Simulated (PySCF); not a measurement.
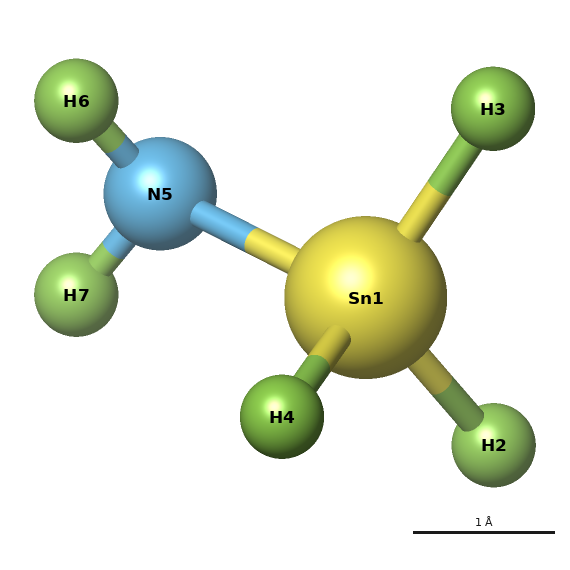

Orthographic view with a scale bar. The geometry was computed by an optimisation with PBE0-D4/def2-TZVP. No frequency run is at hand to confirm it as a minimum.

Give an XYZ file in the frame of the picture: x to the right, y up, z towards the viewer, origin at the mean of the atomic positions.

```xyz
7
H5NSn
Sn   0.62  -0.23   0.37
H    1.54  -1.28  -0.61
H    1.53   1.12   0.88
H    0.03  -1.08   1.74
N   -0.84   0.51  -0.82
H   -1.44   1.17  -0.35
H   -1.44  -0.21  -1.21
```

Time and hardware: a run of the PBE0-D4/def2-TZVP relaxation behind this (7 atoms in its input) took 13 s (wall time) on 4 threads of Arm Neoverse V1. The host was shared with other jobs.
